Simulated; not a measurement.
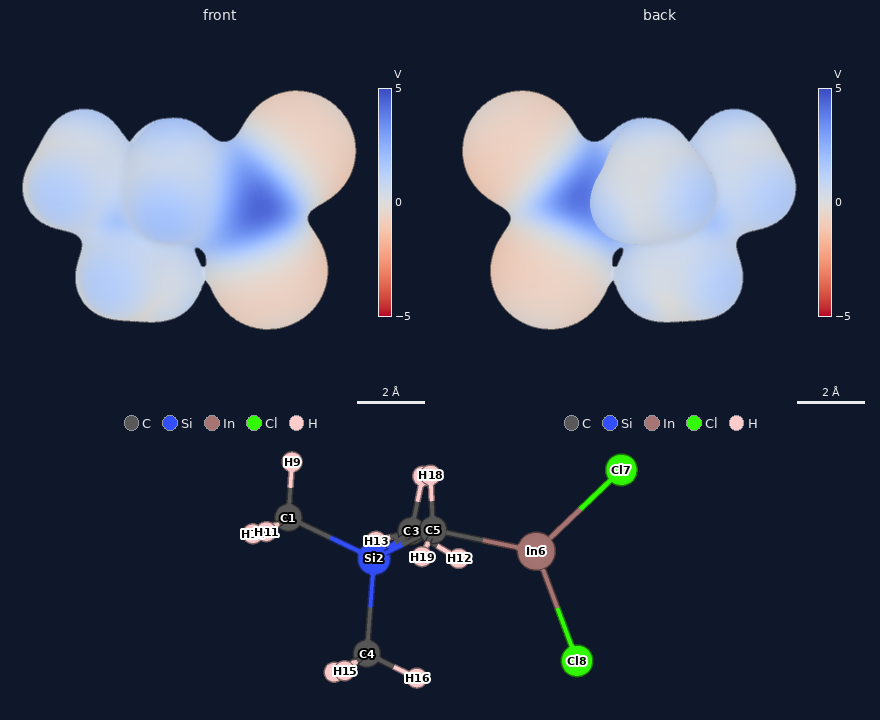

Figure 1: C$_{4}$H$_{11}$Cl$_{2}$InSi (SMILES C[Si](C)(C)[CH2][In]([Cl])[Cl]). The molecular electrostatic potential painted on the density surface at 0.004 e/bohr³, seen from the front and from behind; the colour scale runs from red (negative) to blue (positive). The bare structure is drawn below in the same view.

Geometry: PBE0-D4/def2-TZVP; core potentials replace the inner electrons of In.

The calculation used RKS PBE0-D4/def2-TZVPP.

```json
{"atom": "C", "x (Å)": "0.6103", "y (Å)": "1.2800", "z (Å)": "-1.8924"}
{"atom": "Si", "x (Å)": "0.0714", "y (Å)": "0.1331", "z (Å)": "-0.5148"}
{"atom": "C", "x (Å)": "1.5079", "y (Å)": "-0.9592", "z (Å)": "0.0026"}
{"atom": "C", "x (Å)": "-1.3683", "y (Å)": "-0.9269", "z (Å)": "-1.0600"}
{"atom": "C", "x (Å)": "-0.4641", "y (Å)": "1.1573", "z (Å)": "0.9729"}
{"atom": "In", "x (Å)": "-0.5585", "y (Å)": "-0.0507", "z (Å)": "2.7160"}
{"atom": "Cl", "x (Å)": "0.7624", "y (Å)": "0.2152", "z (Å)": "4.6105"}
{"atom": "Cl", "x (Å)": "-1.9401", "y (Å)": "-1.9166", "z (Å)": "2.9123"}
{"atom": "H", "x (Å)": "1.4571", "y (Å)": "1.8988", "z (Å)": "-1.5843"}
{"atom": "H", "x (Å)": "0.9152", "y (Å)": "0.7110", "z (Å)": "-2.7752"}
{"atom": "H", "x (Å)": "-0.2026", "y (Å)": "1.9477", "z (Å)": "-2.1894"}
{"atom": "H", "x (Å)": "1.2001", "y (Å)": "-1.7259", "z (Å)": "0.7228"}
{"atom": "H", "x (Å)": "1.9242", "y (Å)": "-1.4899", "z (Å)": "-0.8580"}
{"atom": "H", "x (Å)": "2.3174", "y (Å)": "-0.3774", "z (Å)": "0.4527"}
{"atom": "H", "x (Å)": "-2.2133", "y (Å)": "-0.3106", "z (Å)": "-1.3786"}
{"atom": "H", "x (Å)": "-1.7151", "y (Å)": "-1.5783", "z (Å)": "-0.2528"}
{"atom": "H", "x (Å)": "-1.0846", "y (Å)": "-1.5628", "z (Å)": "-1.9029"}
{"atom": "H", "x (Å)": "0.2370", "y (Å)": "1.9645", "z (Å)": "1.1984"}
{"atom": "H", "x (Å)": "-1.4563", "y (Å)": "1.5905", "z (Å)": "0.8203"}
```

Q: Describe the electrostatic potential map.

A: The most negative region (about −0.9 V) lies over Cl7 and Cl8, the most positive (about +4.1 V) over In6.

Cost: the PBE0-D4/def2-TZVPP single point behind this (19 atoms in its input) needed 4.2 s of wall time on one NVIDIA H100 GPU, with 4 threads of AMD EPYC 7R13. The command was `dft run in.yaml --threads 4 --pin off --events-out ev --progress --plain --max-ram 66560MiB --backend cuda --devices 0, --max-vram 37GiB`. The host and GPU were shared, so the time is rough. The program was a development build.
